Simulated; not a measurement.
## Dielectric response of BeS (110) films

Aim: the electronic and static ε of zincblende BeS (110) from films of several thicknesses in a field.

Program: an electronic-structure code. Level of theory: plane-wave DFT, PBE, built-in PAW (set soft_1); PAW set soft_1, in the first sound run; inputs show where later runs differ. Results are calculated unless marked as measured.

### Step 1. Starting point

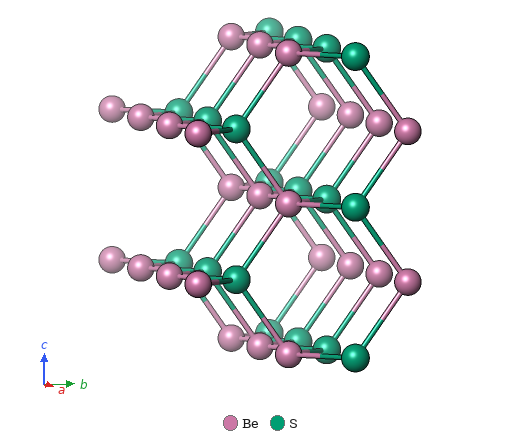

Start, viewed from the side, with the c axis up; beryllium pink, sulfur teal. 3×1×1 cells are drawn. Some periodic images of atoms are drawn too.

The cell holds 10 atoms: 5 Be and 5 S. Its edges and angles: a = 3.444 Å, b = 4.870 Å, c = 24.887 Å, α = 90.0°, β = 90.0°, γ = 90.0°. It derives from BeS (zincblende BeS). Vacuum lies along c.

### Step 2. Relaxing the film, 10 atoms, units 5

The structure is relaxed first, because levels and dipoles at a surface follow the positions of the outer atoms.

Contents of input.yaml:

```yaml
crystal:
  lattice:
    - [3.44361002, 0.0, 0.0]
    - [0.0, 4.87, 0.0]
    - [0.0, 0.0, 24.8872200488]
  atoms:
    - { symbol: Be, position: [0.5, 0.5, 0.3616313908] }
    - { symbol: S, position: [0.0, 0.75, 0.3616313908] }
    - { symbol: Be, position: [0.0, 0.0, 0.4308156954] }
    - { symbol: S, position: [0.5, 0.25, 0.4308156954] }
    - { symbol: Be, position: [0.5, 0.5, 0.5] }
    - { symbol: S, position: [0.0, 0.75, 0.5] }
    - { symbol: Be, position: [0.0, 0.0, 0.5691843046] }
    - { symbol: S, position: [0.5, 0.25, 0.5691843046] }
    - { symbol: Be, position: [0.5, 0.5, 0.6383686092] }
    - { symbol: S, position: [0.0, 0.75, 0.6383686092] }
kpoints:
  mp_grid: { grid: [8, 6, 1] }
hamiltonian:
  xc: pbe
  pseudopotentials: { kind: paw, paw: { folder: soft_1 } }
scf:
  occupations: { method: fixed }
  convergence: { dr2_threshold: 1.0e-09 }
efield:
  axis: 3
  dipole_correction: true
  ramp_position: 0.97
  ramp_width: 0.06
relax:
  f_tol: 0.003
  max_steps: 100
output:
  write_potential: true
  write_density: true
  volumetric_format: npy
```

The run is started by

```sh
$ dft run input.yaml --threads 4 --pin off --max-ram 8192MiB --backend cpu --events-out ev --progress --plain --runs-dir out
```

Numbers of over 12 decimals in the logs are rounded to 6 here.

Log:

```text
Engine: dft, aarch64-unknown-linux-gnu
Pseudopotentials: kind: paw
Pseudopotential: Be, paw, valence charge 2, recommended cutoff 420 eV (normal), soft_1/Be.paw
Pseudopotential: S, paw, valence charge 6, recommended cutoff 420 eV (normal), soft_1/S.paw
Functional definition: PBE
  parameter kappa = 0.804
  parameter beta = 0.066725
  exchange = pbe_x(kappa = kappa, mu = beta*pi^2/3)
  correlation = pbe_c(beta = beta)
Crystal: 10 atoms, lattice volume = 417.368 Å³
Basis set: ecut = 420 eV, 8097 PW (Γ), exchange–correlation on 48×72×360 points (8 copies of the dense FFT grid, shifted against one another)
Bands: 30, of which v1, the nominal top of the filled ones, is band 20 counted from 1 (19 counted from 0)
Symmetry: 2 space group operations
k-points: 20 of 48 (time reversal used)
Non-local potential: Be, projectors of the file, l = 0: 2, l = 1: 2, l = 2: 1
Non-local potential: S, projectors of the file, l = 0: 2, l = 1: 2, l = 2: 1
PAW form: soft (Blöchl's): semilocal exchange-correlation on the pseudo side does not see the compensation charge
PAW one-centre angular grid: Be, 110 points (default); XC on 64 Gauss nodes
PAW one-centre angular grid: S, 110 points (default); XC on 64 Gauss nodes
Initial density: superposition of atomic densities (neutral atoms: chi_scale 0, normalization atom)
Initial wavefunctions: pseudopotential atomic-orbital guess
Functional: x = pbe(κ = 0.804, μ = 0.219515), c = pbe(β = 0.066725)
SCF iter   1: F=—  HF=-4983.975074 eV  |F-HF|=—  |Δ(HF+E_count)|=         —  Δρ=2.86e-2  dr2=5.59e0  ethr=3.10e-3  p=0.000 e·Å  D=6.81e-15 V/Å  ΔV_dip=-0.00 eV  dr2_dipole=4.30e-10  V_vac-E_F(+/−)=8.18/8.18 eV  ⟨swp⟩=6.2  Hψ=3251  notcnv=0  defer=155
efield: sawtooth ramp at fractional position 0.9700 (set: `efield.ramp_position`, or a place that a band, a saddle search or an elastic batch's reference lends), width 0.0600; the density the first Hamiltonian is built on has a dipole p = 0.000 e·Å; the dipole correction subtracts the counter field D = 6.81e-15 V/Å, which shifts the + side's vacuum level by -0.00 eV against the − side's; the planar-averaged density in the ramp window peaks in size at 5.8e-9 e/Å³
preconditioner: auto → Resta (q_TF=auto, 1.846 Å⁻¹)  ε∞=2.1  [insulator: Δε(μ)=3.746 eV  Ē_g=11.031 eV  n_scr=42 (ndim 8)  ℏωp=11.5 eV  f_vac=0.560  ε∞_Penn≈2.1  vacuum switching on, ρ_ref=8.8e-3 e/Å³]
SCF iter   2: F=—  HF=-4982.515725 eV  |F-HF|=—  |Δ(HF+E_count)|=    1.46e0  Δρ=1.38e-2  dr2=8.76e-1  ethr=3.10e-3  p=-0.000 e·Å  D=-4.72e-6 V/Å  ΔV_dip=0.00 eV  dr2_dipole=1.76e-9  V_vac-E_F(+/−)=6.27/6.27 eV  ⟨swp⟩=3.3  Hψ=1197  notcnv=0  defer=160
density mixer auto → msr1: gapped (density of states about μ 0.01 of a free-electron gas's, 42 screened modes)
SCF iter   3: F=—  HF=-4982.381746 eV  |F-HF|=—  |Δ(HF+E_count)|=   1.34e-1  Δρ=3.91e-3  dr2=1.25e-1  ethr=2.19e-3  p=0.000 e·Å  D=1.36e-5 V/Å  ΔV_dip=-0.00 eV  dr2_dipole=6.66e-9  V_vac-E_F(+/−)=5.94/5.94 eV  ⟨swp⟩=3.0  Hψ=856  notcnv=0  defer=160
SCF iter   4: F=—  HF=-4982.379806 eV  |F-HF|=—  |Δ(HF+E_count)|=   1.94e-3  Δρ=1.01e-3  dr2=1.26e-2  ethr=3.12e-4  p=-0.000 e·Å  D=-1.05e-5 V/Å  ΔV_dip=0.00 eV  dr2_dipole=2.22e-9  V_vac-E_F(+/−)=5.53/5.53 eV  ⟨swp⟩=3.5  Hψ=1010  notcnv=0  defer=160
SCF iter   5: F=—  HF=-4982.380434 eV  |F-HF|=—  |Δ(HF+E_count)|=   6.27e-4  Δρ=4.28e-4  dr2=6.52e-4  ethr=3.14e-5  p=-0.000 e·Å  D=-2.57e-7 V/Å  ΔV_dip=0.00 eV  dr2_dipole=8.33e-12  V_vac-E_F(+/−)=5.58/5.58 eV  ⟨swp⟩=3.3  Hψ=952  notcnv=0  defer=160
SCF iter   6: F=—  HF=-4982.381154 eV  |F-HF|=—  |Δ(HF+E_count)|=   7.20e-4  Δρ=1.10e-4  dr2=5.82e-5  ethr=1.63e-6  p=-0.000 e·Å  D=-2.34e-8 V/Å  ΔV_dip=0.00 eV  dr2_dipole=4.37e-12  V_vac-E_F(+/−)=5.57/5.57 eV  ⟨swp⟩=2.0  Hψ=932  notcnv=0  defer=160
SCF iter   7: F=—  HF=-4982.381190 eV  |F-HF|=—  |Δ(HF+E_count)|=   3.60e-5  Δρ=2.05e-5  dr2=1.57e-6  ethr=1.45e-7  p=0.000 e·Å  D=4.81e-7 V/Å  ΔV_dip=-0.00 eV  dr2_dipole=6.42e-12  V_vac-E_F(+/−)=5.57/5.57 eV  ⟨swp⟩=2.0  Hψ=869  notcnv=0  defer=160
SCF iter   8: F=—  HF=-4982.381215 eV  |F-HF|=—  |Δ(HF+E_count)|=   2.50e-5  Δρ=5.54e-6  dr2=1.46e-7  ethr=3.92e-9  p=-0.000 e·Å  D=-3.84e-7 V/Å  ΔV_dip=0.00 eV  dr2_dipole=9.12e-12  V_vac-E_F(+/−)=5.57/5.57 eV  ⟨swp⟩=2.0  Hψ=997  notcnv=0  defer=158
SCF iter   9: F=—  HF=-4982.381215 eV  |F-HF|=—  |Δ(HF+E_count)|=   1.64e-7  Δρ=1.40e-6  dr2=1.12e-8  ethr=3.66e-10  p=0.000 e·Å  D=6.81e-7 V/Å  ΔV_dip=-0.00 eV  dr2_dipole=1.82e-11  V_vac-E_F(+/−)=5.57/5.57 eV  ⟨swp⟩=2.0  Hψ=912  notcnv=0  defer=158
SCF iter  10: F=-4982.381215 eV  HF=-4982.381215 eV  |F-HF|=3.21e-10  |Δ(HF+E_count)|=   7.43e-9  Δρ=3.50e-7  dr2=6.66e-10  ethr=2.50e-12  p=-0.000 e·Å  D=-7.72e-7 V/Å  ΔV_dip=0.00 eV  dr2_dipole=2.59e-11  V_vac-E_F(+/−)=5.57/5.57 eV  ⟨swp⟩=10.0  Hψ=3958  notcnv=0
SCF 1 converged in 10 iterations: F = -4982.381215 eV  dr2 = 6.66e-10
  greatest PAW one-centre occupation: 0.846 electrons in one spin orbital (limit 2), on the S atom at site 1 (counted from 0), in its partial waves of l = 0
relax step   1: F+E_penalty+E_count = -4982.38121473 eV  Δ(F+E_penalty+E_count) = +0.000e0 eV  max|allowed force component| = 1.667e0 eV/Å  Δτ_max = 0.0000 Å  (10 SCF iters, accepted)
Initial density: handed on by an earlier stage of this run
Initial wavefunctions: those handed on with the density
iter 1 solved again at ethr=2.41e-4 eV; its pass at ethr=3.10e-3 eV (dr2=9.64e-2 eV) is discarded
SCF iter   1: F=—  HF=-4983.138731 eV  |F-HF|=—  |Δ(HF+E_count)|=         —  Δρ=4.39e-3  dr2=9.52e-2  ethr=2.41e-4  p=-0.000 e·Å  D=-7.72e-7 V/Å  ΔV_dip=0.00 eV  dr2_dipole=4.34e-12  V_vac-E_F(+/−)=5.65/5.65 eV  ⟨swp⟩=1.3  Hψ=3326  notcnv=0  defer=157
efield: sawtooth ramp at fractional position 0.9700 (set: `efield.ramp_position`, or a place that a band, a saddle search or an elastic batch's reference lends), width 0.0600; the density the first Hamiltonian is built on has a dipole p = -0.000 e·Å; the dipole correction subtracts the counter field D = -7.72e-7 V/Å, which shifts the + side's vacuum level by +0.00 eV against the − side's; the planar-averaged density in the ramp window peaks in size at 2.3e-8 e/Å³
preconditioner: auto → Resta (q_TF=auto, 1.846 Å⁻¹)  ε∞=2.2  [insulator: Δε(μ)=3.033 eV  Ē_g=10.491 eV  n_scr=42 (ndim 8)  ℏωp=11.5 eV  f_vac=0.589  ε∞_Penn≈2.2  vacuum switching on, ρ_ref=8.0e-3 e/Å³]
[...]
relax step   3: F+E_penalty+E_count = -4983.50505019 eV  Δ(F+E_penalty+E_count) = -2.957e-1 eV  max|allowed force component| = 2.029e-1 eV/Å  Δτ_max = 0.1954 Å  (9 SCF iters, accepted)
[...]
relax step   4: F+E_penalty+E_count = -4983.52436702 eV  Δ(F+E_penalty+E_count) = -1.932e-2 eV  max|allowed force component| = 4.260e-2 eV/Å  Δτ_max = 0.0667 Å  (9 SCF iters, accepted)
[...]
relax step   5: F+E_penalty+E_count = -4983.52430904 eV  Δ(F+E_penalty+E_count) = +5.798e-5 eV  max|allowed force component| = 4.595e-2 eV/Å  Δτ_max = 0.0111 Å  (7 SCF iters, rejected (line search))
SCF iter   1: F=—  HF=-4983.524820 eV  |F-HF|=—  |Δ(HF+E_count)|=         —  Δρ=2.47e-4  dr2=2.65e-4  ethr=7.24e-6  p=-0.000 e·Å  D=-1.52e-7 V/Å  ΔV_dip=0.00 eV  dr2_dipole=6.97e-13  V_vac-E_F(+/−)=6.52/6.52 eV  ⟨swp⟩=3.4  Hψ=1574  notcnv=0  defer=160
efield: sawtooth ramp at fractional position 0.9700 (set: `efield.ramp_position`, or a place that a band, a saddle search or an elastic batch's reference lends), width 0.0600; the density the first Hamiltonian is built on has a dipole p = -0.000 e·Å; the dipole correction subtracts the counter field D = -1.52e-7 V/Å, which shifts the + side's vacuum level by +0.00 eV against the − side's; the planar-averaged density in the ramp window peaks in size at 6.9e-9 e/Å³
preconditioner: auto → Resta (q_TF=auto, 1.846 Å⁻¹)  ε∞=2.2  [insulator: Δε(μ)=2.704 eV  Ē_g=10.665 eV  n_scr=42 (ndim 8)  ℏωp=11.5 eV  f_vac=0.587  ε∞_Penn≈2.2  vacuum switching on, ρ_ref=8.2e-3 e/Å³]
SCF iter   2: F=—  HF=-4983.524774 eV  |F-HF|=—  |Δ(HF+E_count)|=   4.61e-5  Δρ=1.22e-4  dr2=4.68e-5  ethr=6.63e-7  p=0.000 e·Å  D=2.83e-8 V/Å  ΔV_dip=-0.00 eV  dr2_dipole=5.02e-15  V_vac-E_F(+/−)=6.52/6.52 eV  ⟨swp⟩=2.4  Hψ=1016  notcnv=0  defer=159  κ⁻¹=1.0e0(r=1)
density mixer auto → broyden: gapped, where msr1 would fit the directions that read negative (density of states about μ 0.01 of a free-electron gas's, 42 screened modes)
SCF iter   3: F=—  HF=-4983.524773 eV  |F-HF|=—  |Δ(HF+E_count)|=   7.05e-7  Δρ=4.50e-5  dr2=6.01e-6  ethr=1.17e-7  p=0.000 e·Å  D=1.11e-8 V/Å  ΔV_dip=-0.00 eV  dr2_dipole=6.14e-18  V_vac-E_F(+/−)=6.52/6.52 eV  ⟨swp⟩=2.5  Hψ=877  notcnv=0  defer=152  κ⁻¹=8.9e-2(r=2)
SCF iter   4: F=—  HF=-4983.524773 eV  |F-HF|=—  |Δ(HF+E_count)|=   4.74e-7  Δρ=1.20e-5  dr2=5.71e-7  ethr=1.50e-8  p=0.000 e·Å  D=4.13e-9 V/Å  ΔV_dip=-0.00 eV  dr2_dipole=2.40e-14  V_vac-E_F(+/−)=6.52/6.52 eV  ⟨swp⟩=2.1  Hψ=914  notcnv=0  defer=80  κ⁻¹=1.9e-2(r=3)
SCF iter   5: F=—  HF=-4983.524796 eV  |F-HF|=—  |Δ(HF+E_count)|=   2.39e-5  Δρ=3.51e-6  dr2=4.61e-8  ethr=1.43e-9  p=-0.000 e·Å  D=-3.40e-8 V/Å  ΔV_dip=0.00 eV  dr2_dipole=1.07e-14  V_vac-E_F(+/−)=6.52/6.52 eV  ⟨swp⟩=2.7  Hψ=913  notcnv=0  defer=76  κ⁻¹=9.5e-4(r=4)
SCF iter   6: F=—  HF=-4983.524797 eV  |F-HF|=—  |Δ(HF+E_count)|=   2.99e-8  Δρ=1.27e-6  dr2=4.96e-9  ethr=1.15e-10  p=-0.000 e·Å  D=-3.91e-9 V/Å  ΔV_dip=0.00 eV  dr2_dipole=6.94e-16  V_vac-E_F(+/−)=6.52/6.52 eV  ⟨swp⟩=2.9  Hψ=975  notcnv=0  defer=76  κ⁻¹=5.0e-5(r=5)
SCF iter   7: F=-4983.524797 eV  HF=-4983.524797 eV  |F-HF|=2.70e-10  |Δ(HF+E_count)|=   5.15e-9  Δρ=2.79e-7  dr2=2.50e-10  ethr=2.50e-12  p=-0.000 e·Å  D=-1.04e-8 V/Å  ΔV_dip=0.00 eV  dr2_dipole=3.82e-15  V_vac-E_F(+/−)=6.52/6.52 eV  ⟨swp⟩=9.0  Hψ=3637  notcnv=0
SCF 6 converged in 7 iterations: F = -4983.524797 eV  dr2 = 2.50e-10
relax step   6: F+E_penalty+E_count = -4983.52479653 eV  Δ(F+E_penalty+E_count) = -4.295e-4 eV  max|allowed force component| = 1.755e-3 eV/Å  Δτ_max = 0.0044 Å  (7 SCF iters, accepted)
NSCF: frozen V_eff on 20 k-points
the band table was solved once a step of the walk had ended and its energy, with any forces and stress, was formed, with the checks that follow a solve (4998 applications of the Hamiltonian). They found nothing against the state; the energy, forces and stress were not computed again (output.eigenvalues in the input reference)
WARN: The output density's exchange-correlation potential varies sharply where the density is thin. Do not read a vacuum level from v_tot or v_xc, or from such a field of the output density. On a cell that repeats whose density bears no net charge and no dipole along the vacuum's axis use v_es (v_loc + v_h of the components); under efield.dipole_correction with no amplitude use v_es + v_field, which holds any externa [...]
SCF converged after 7 iterations
Stability not checked: this state was not tested for a lower state beside it, because the mixer in use, unlike msr1, does not test its closes by its own steps (another_mixer; see scf.mixing.algorithm and scf.lower_state_search)
Free energy (F): -4983.524797 eV
Harris-Foulkes:  -4983.524797 eV  (|F-HF|=2.70e-10)
Internal energy: -4983.524797 eV  (E = F + TS)
E sigma→0 (E₀):  -4983.524797 eV
Fermi energy:    -2.516260 eV
Dipole field:    D = 0.000000 V/Å  (p = 0.000000 e·Å, saw-weighted, corrected)
Work function:   Φ+ = 6.5221 eV   Φ− = 6.5221 eV
Levels:          The Fermi level and band energies are counted from a zero that moves with the ramp; work functions are not
--- Per-component energies (eV) ---
  E_band       = -290.689820
  E_kinetic    = 630.835928
  E_local      = -16048.259909  (includes V_loc(G=0)·N_el)
  E_nonlocal   = 191.213441
  E_hartree    = 7753.582619
  E_xc         = -545.947441
  E_vxc        = -515.964885  (∫ρ·V_xc dr)
  E_paw        = -3337.026717  (= ΣΔE_a)
  E_vpaw       = -55.679723  (= ΣTr[D̂ρ^β])
  E_aug_tail   = -0.000003  (compensation charges beyond the density's cutoff)
  E_efield     = 0.000000  (sawtooth field / dipole correction)
  E_vefield    = 0.000000  (∫n·V_field dr)
  E_ewald      = 6372.077285
  E_smearing   = -0.000000  (= −TS)
  E_closure    = -0.000000  (closes the sum)
  Σ components = -4983.524797   (vs F -4983.524797, Δ=0.00e0)
--- Forces (eV/Å), atoms counted from 1 ---
  atom   1  Be     0.00000000    -0.00019627     0.00165911
  atom   2  S     -0.00000000     0.00163391    -0.00159872
  atom   3  Be    -0.00000000    -0.00175478    -0.00116275
  atom   4  S      0.00000000     0.00070284    -0.00074967
  atom   5  Be    -0.00000000     0.00090926     0.00000005
  atom   6  S      0.00000000    -0.00167841    -0.00000006
  atom   7  Be    -0.00000000    -0.00175470     0.00116286
  atom   8  S      0.00000000     0.00070292     0.00074951
  atom   9  Be     0.00000000    -0.00019629    -0.00165909
  atom  10  S     -0.00000000     0.00163389     0.00159869
  max |Σ_I F_I| component: 2.35e-6 eV/Å
--- Band table (eV; the first three rows and the last of 20) ---
  k-point 0: bands = [... 16 lower, -2.8815, -2.8496, -2.6734, -2.5163, 1.0566, 2.2471, 2.2576, 2.6892, ... 6 higher]
  k-point 1: bands = [... 16 lower, -2.9911, -2.9272, -2.7453, -2.7002, 1.2308, 2.3590, 2.4129, 2.6561, ... 6 higher]
  k-point 2: bands = [... 16 lower, -3.2800, -3.2736, -3.1005, -2.7166, 1.6459, 2.5165, 2.5434, 2.9506, ... 6 higher]
  k-point 19: bands = [... 16 lower, -3.8621, -3.8558, -3.1156, -2.9021, 1.6329, 2.0679, 3.5240, 3.5368, ... 6 higher]
--- Relaxed structure (6 steps of the walk, 5 accepted, 0 SCFs on fresh bases) ---
  F+E_penalty+E_count = -4983.52479653 eV   max|allowed force component| = 1.755e-3 eV/Å
  atoms:
    - { symbol: Be, position: [0.5, 0.551564, 0.377070] }
    - { symbol: S, position: [-3.1353239502354066e-18, 0.745459, 0.357724] }
    - { symbol: Be, position: [-2.0023690293338617e-18, -0.017290, 0.428320] }
    - { symbol: S, position: [0.5, 0.233586, 0.430549] }
    - { symbol: Be, position: [0.5, 0.485010, 0.500000] }
    - { symbol: S, position: [0, 0.738353, 0.500000] }
    - { symbol: Be, position: [2.0023687084584835e-18, -0.017290, 0.571680] }
    - { symbol: S, position: [0.5, 0.233586, 0.569451] }
    - { symbol: Be, position: [0.5, 0.551564, 0.622930] }
    - { symbol: S, position: [3.1353237921041614e-18, 0.745459, 0.642276] }
```

Wall time 55 s (4 threads of Arm Neoverse N1, shared host); peak memory 0.75 GiB.

The steps of the relaxation:

```
step  energy less that of the first step (eV)  largest force component (eV/Å)
   1                                   0.0000                          1.6665
   2                                  -0.8282                          0.8383
   3                                  -1.1238                          0.2029
   4                                  -1.1432                          0.0426
   5                                  -1.1431                          0.0459
   6                                  -1.1436                          0.0018
```

Relaxation step 5 was tried and not accepted.

The run keeps the 2 symmetry operations that it works with, so distortions that break them were not tested.

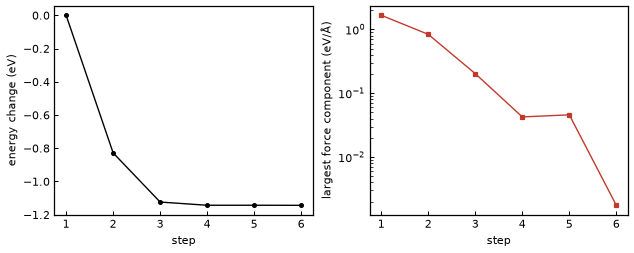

Energy and largest force along the relaxation.

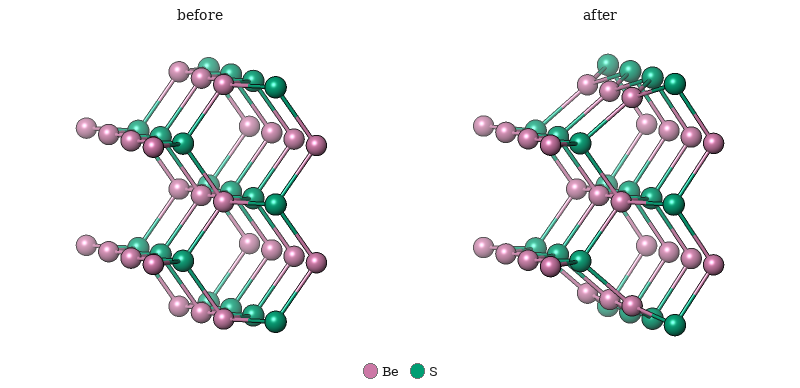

The structure before and after the relaxation, drawn at the same scale.

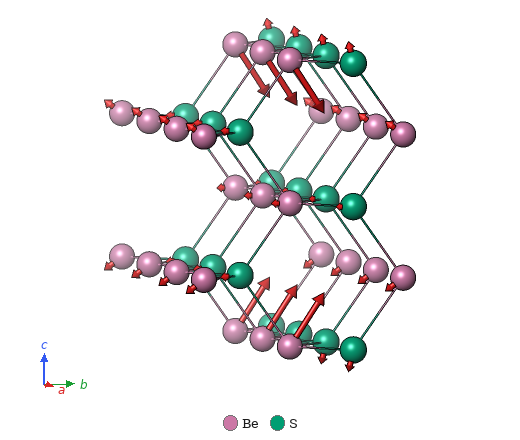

Displacements in the relaxation, exaggerated; the longest in the cell stands for 0.46 Å. 3×1×1 cells are drawn. Some periodic images of atoms are drawn too.

The atoms that moved most (Å):

```
atom     dx      dy      dz  length
 Be1  0.000   0.251   0.384   0.459
 Be9  0.000   0.251  -0.384   0.459
 Be7  0.000  -0.084   0.062   0.105
 Be3  0.000  -0.084  -0.062   0.105
  S2  0.000  -0.022  -0.097   0.100
 S10  0.000  -0.022   0.097   0.100
  S8  0.000  -0.080   0.007   0.080
  S4  0.000  -0.080  -0.007   0.080
```

Numbers from this step:

```
gap on the k-mesh             : 2.707 eV
dipole along the normal       : 1.09e-7 e·Å
ionisation energy, upper face : 6.522 eV
electron affinity, upper face : 3.815 eV
```

Running mean over 1.722 Å of the planar mean; the ramp of the sawtooth is left out. The electron's electrostatic potential energy less the highest filled level by z:

```
z (Å)  electron's electrostatic potential energy less the highest filled level (eV)
    4                                                                          6.52
    5                                                                          6.52
    6                                                                          6.51
    7                                                                          6.29
    8                                                                          3.25
    9                                                                         -1.76
   10                                                                         -3.36
   11                                                                         -2.87
   12                                                                         -2.63
   13                                                                         -2.61
   14                                                                         -2.95
   15                                                                         -3.26
   16                                                                         -1.44
   17                                                                          3.85
   18                                                                          6.36
   19                                                                          6.51
   20                                                                          6.52
   21                                                                          6.52
```

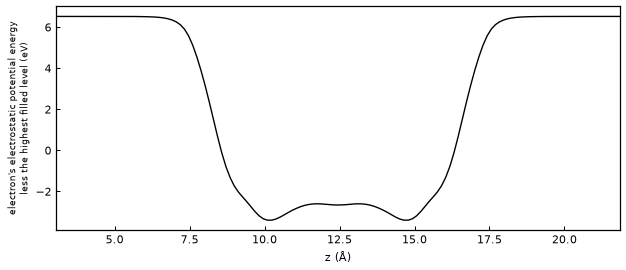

Electron's electrostatic potential energy less the highest filled level, plotted against z.

The relaxation took 6 steps and lowered the energy by 1.1 eV; the largest force on the free atoms ends at 0.0018 eV/Å.

The gap is 2.71 eV, with the valence edge 6.52 eV and the conduction edge 3.81 eV under the upper vacuum level.

[end of part 1 of 5]

[Logs are printed without paths, hosts, clocks, repeated set-up lines and the standing remarks that a program may print on its own settings, such as how far it seeks lower states.]

[Hosts, paths, dates, database ids (printed as entryN), source tags and the programs' standing remarks are cut or masked in the printed files.]

[Maps of the electrostatic potential energy from the program leave out the sawtooth potential of an applied field or a dipole correction, so their vacuum need not be flat; planar profiles and work functions include it.]
